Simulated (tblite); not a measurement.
# VO2 (SMILES [O]=[V]=[O]): GFN1-xTB

Aim: the solvation energy at fixed shape (ALPB, dioxane) of VO2 at GFN1-xTB, from 2 runs. The job is set up through a Python script.

Program for the calculation: tblite 0.8.0.

**1. Starting point**

VO2: 3 atoms, total charge 0, spin state doublet. SMILES: `[O]=[V]=[O]`. The shape comes from GFN2-xTB, which is rough for such elements, and wasn't checked as a minimum.

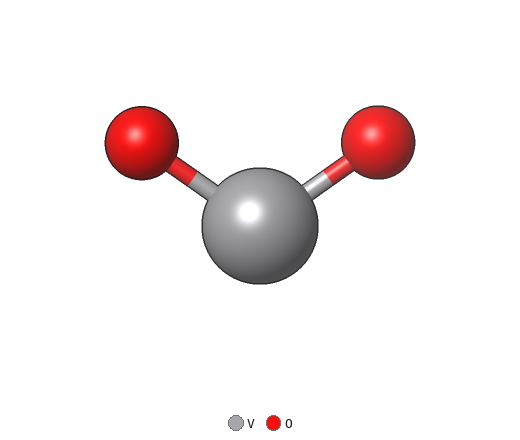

The structure, seen from a chosen angle (vanadium grey, oxygen red).

**2. A calculation of the kind “dissociation” at GFN1-xTB**

run.py

```python
import json
import numpy as np
from tblite.interface import Calculator

symbols = ["V", "O", "O"]
numbers = np.array([23, 8, 8])
positions = np.array([  # bohr
    [0.008334, -0.010866, -1.103732],
    [2.356092, -0.035300, 0.570168],
    [-2.364425, 0.046166, 0.533545],
])

def run(atoms, charge, uhf):
    calculator = Calculator("GFN1-xTB", numbers[atoms], positions[atoms], charge=charge, uhf=uhf)
    calculator.set("verbosity", 0)
    return calculator.singlepoint()

res = run(list(range(len(numbers))), 0, 1)
a, b = [0, 1], [2]  # atoms on either side of the bond
channels = [[0, 1, 0, 0], [1, 0, -1, 1], [-1, 0, 1, 1]]  # charge and unpaired electrons of a, then of b
print(f"whole molecule: E = {res.get('energy'):.8f} Eh")
print("fragment a:", " ".join(symbols[i] for i in a), "  fragment b:", " ".join(symbols[i] for i in b))
de = []
for qa, na, qb, nb in channels:
    ea, eb = run(a, qa, na).get("energy"), run(b, qb, nb).get("energy")
    de.append(float(ea + eb - res.get("energy")))
    print(f"a({qa:+d}, {na}) + b({qb:+d}, {nb}): E(a) = {ea:.6f}, E(b) = {eb:.6f} Eh, snapping energy {de[-1] * 27.211386:.3f} eV")
out = {k: np.asarray(res.get(k)).tolist() for k in ("energy", "gradient", "charges", "dipole", "orbital-energies", "orbital-occupations")}
out.update(symbols=symbols, positions=(positions * 0.529177210903).tolist(), snap=de)
json.dump(out, open("results.json", "w"))
```

Started as:

```bash
$ python run.py
```

The program printed:

```text
whole molecule: E = -10.68568615 Eh
fragment a: V O   fragment b: O
a(+0, 1) + b(+0, 0): E(a) = -6.100962, E(b) = -4.352652 Eh, snapping energy 6.315 eV
a(+1, 0) + b(-1, 1): E(a) = -5.513405, E(b) = -4.705386 Eh, snapping energy 12.705 eV
a(-1, 0) + b(+1, 1): E(a) = -6.268527, E(b) = -3.392903 Eh, snapping energy 27.871 eV
```

Run time: 0.39 s. Hardware: 1 thread of Intel Xeon at 2.50GHz (Skylake/Cascade Lake), shared host.

**3. A calculation of the kind “dissociation” at GFN1-xTB (ALPB dioxane)**

molecule.xyz

```xyz
3

V      0.004410    -0.005750    -0.584070
O      1.246790    -0.018680     0.301720
O     -1.251200     0.024430     0.282340
```

calc.py

```python
import json
import numpy as np
from tblite.interface import Calculator
from tblite.interface import symbols_to_numbers

symbols = list(map(str, np.loadtxt("molecule.xyz", skiprows=2, usecols=0, dtype=str, ndmin=1)))
numbers = np.array(symbols_to_numbers(symbols))
positions = np.loadtxt("molecule.xyz", skiprows=2, usecols=(1, 2, 3), ndmin=2) / 0.52917721

def run(atoms, charge, uhf):
    calc = Calculator("GFN1-xTB", numbers[atoms], positions[atoms], charge=charge, uhf=uhf)
    calc.set("verbosity", 0)
    calc.add("alpb-solvation", "dioxane")
    return calc.singlepoint()

result = run(list(range(len(numbers))), 0, 1)
a, b = [0, 2], [1]  # atoms on either side of the bond
channels = [[0, 1, 0, 0], [1, 0, -1, 1], [-1, 0, 1, 1]]  # charge and unpaired electrons of a, then of b
print(f"whole molecule: E = {result.get('energy'):.8f} Eh")
print("fragment a:", " ".join(symbols[i] for i in a), "  fragment b:", " ".join(symbols[i] for i in b))
de = []
for qa, na, qb, nb in channels:
    ea, eb = run(a, qa, na).get("energy"), run(b, qb, nb).get("energy")
    de.append(float(ea + eb - result.get("energy")))
    print(f"a({qa:+d}, {na}) + b({qb:+d}, {nb}): E(a) = {ea:.6f}, E(b) = {eb:.6f} Eh, snapping energy {de[-1] * 627.5095:.3f} kcal/mol")
out = {k: np.asarray(result.get(k)).tolist() for k in ("energy", "gradient", "charges", "dipole", "orbital-energies", "orbital-occupations")}
out.update(symbols=symbols, positions=(positions * 0.529177210903).tolist(), snap=de)
json.dump(out, open("results.json", "w"))
```

Started as:

```bash
$ python calc.py
```

The program printed:

```text
whole molecule: E = -10.70774891 Eh
fragment a: V O   fragment b: O
a(+0, 1) + b(+0, 0): E(a) = -6.119237, E(b) = -4.346143 Eh, snapping energy 152.089 kcal/mol
a(+1, 0) + b(-1, 1): E(a) = -5.598319, E(b) = -4.807691 Eh, snapping energy 189.344 kcal/mol
a(-1, 0) + b(+1, 1): E(a) = -6.352513, E(b) = -3.495207 Eh, snapping energy 539.676 kcal/mol
```

Run time: 0.46 s. Hardware: 1 thread of Intel Xeon at 2.50GHz (Skylake/Cascade Lake), shared host.

**4. What came out**

Level: GFN1-xTB.

```
                                            quantity         value
                             gas phase: total energy  -10.68569 Eh
                            gas phase: dipole moment        5.09 D
    gas phase: HOMO energy (as the program lists it)     -14.30 eV
    gas phase: LUMO energy (as the program lists it)     -12.19 eV
                 gas phase: largest force on an atom    1.824 eV/Å
                         ALPB, dioxane: total energy  -10.70775 Eh
                        ALPB, dioxane: dipole moment        5.25 D
ALPB, dioxane: HOMO energy (as the program lists it)     -14.24 eV
ALPB, dioxane: LUMO energy (as the program lists it)     -12.05 eV
             ALPB, dioxane: largest force on an atom    1.536 eV/Å
    energy change from gas to solvent at fixed shape     -0.600 eV
```

What this shows: The solvent model (ALPB, dioxane) lowers the energy by 0.60 eV (−13.8 kcal/mol) at the same shape. The largest force (ALPB, dioxane) is 1.54 eV/Å: the shape isn't a stationary point for this species at this level. The largest force (gas phase) is 1.82 eV/Å: the shape isn't a stationary point for this species at this level. Mulliken charges (gas phase) run from -0.44 on O3 to +0.88 on V1.
